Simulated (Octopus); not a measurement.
# SVWN5 (scalar, in the pseudopotentials, sg15 potentials, pseudopotentials sg15, grid spacing 0.17 angstrom) run of BH (SMILES [BH])

Aim: the vertical singlet–triplet gap of BH at SVWN5 (scalar, in the pseudopotentials, sg15 potentials, pseudopotentials sg15, grid spacing 0.17 angstrom), from 2 runs. 

The results are computed with Octopus 16.4.

19 further runs of the same task are left out: 17 that didn't finish, 2 set aside as unsound or not needed.

**1. Starting point**

The species is BH (2 atoms), meant as a singlet with charge 0. As SMILES, `[BH]`. The bond length is the measured one.

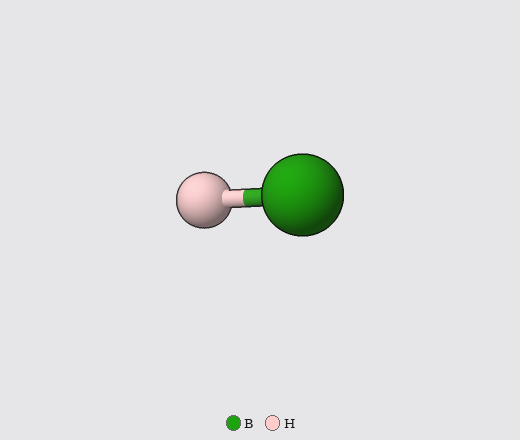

The structure, seen from a chosen angle (boron green, hydrogen pink).

**2. Energy and gradient at SVWN5 (scalar, in the pseudopotentials, sg15 potentials, pseudopotentials sg15, grid spacing 0.17 angstrom)**

Input file geometry.xyz:

```xyz
2

B      0.000000     0.000000    -0.616200
H      0.000000     0.000000     0.616200
```

Started as:

```
$ OMP_NUM_THREADS=1 octopus > gs.log
```

The program printed:

```text
Version                : 16.4
[... 105 lines left out ...]
** Warning:
[... 25 lines left out ...]
Converged eigenvectors: 0
#  State  Eigenvalue [eV]  Occupation    Error
[... 6 lines left out ...]
Converged eigenvectors: 0
#  State  Eigenvalue [eV]  Occupation    Error
[... 76 lines left out ...]
Converged eigenvectors: 0
#  State  Eigenvalue [eV]  Occupation    Error
[... 6 lines left out ...]
Converged eigenvectors: 0
#  State  Eigenvalue [eV]  Occupation    Error
[... 3 lines left out ...]
Info: SCF converged in   27 iterations
[... 1 line left out ...]
**   Some of the states are not fully converged!
[... 1 line left out ...]
Octopus emitted 4 warnings.
```

Run time: 8.1 s. Hardware: 1 thread of Arm Neoverse V1, shared host; peak memory 0.1 GiB.

**3. The triplet at the same level**

geometry.xyz is that of step 2.

Started as:

```
$ OMP_NUM_THREADS=1 octopus > gs.log
```

The program printed:

```text
Version                : 16.4
[... 104 lines left out ...]
** Warning:
[... 32 lines left out ...]
Converged eigenvectors: 0
#  State  Spin  Eigenvalue [eV]  Occupation    Error
[... 16 lines left out ...]
Converged eigenvectors: 0
#  State  Spin  Eigenvalue [eV]  Occupation    Error
[... 78 lines left out ...]
Converged eigenvectors: 0
#  State  Spin  Eigenvalue [eV]  Occupation    Error
[... 16 lines left out ...]
Converged eigenvectors: 0
#  State  Spin  Eigenvalue [eV]  Occupation    Error
[... 13 lines left out ...]
Info: SCF converged in   46 iterations
[... 1 line left out ...]
**   Some of the states are not fully converged!
[... 1 line left out ...]
Octopus emitted 4 warnings.
```

It took 28 s on 1 thread of Arm Neoverse V1, shared host; peak memory 0.14 GiB.

**4. Outcome**

At SVWN5 (scalar, in the pseudopotentials, sg15 potentials, pseudopotentials sg15, grid spacing 0.17 angstrom):

| quantity | value |
| --- | --- |
| singlet: total energy | -3.19965 Eh |
| singlet: dipole moment | 1.58 D |
| singlet: HOMO energy | -5.48 eV |
| singlet: largest force on an atom | 0.562 eV/Å |
| triplet: total energy | -3.16437 Eh |
| triplet: dipole moment | 0.23 D |
| triplet: HOMO energy (highest over α and β) | -4.29 eV |
| triplet: largest force on an atom | 0.426 eV/Å |
| vertical energy of the triplet above the singlet | 0.960 eV |

At this shape the triplet lies 0.96 eV (22.1 kcal/mol) above the singlet. The largest force (singlet) is 0.56 eV/Å: the shape isn't a stationary point for this species at this level.
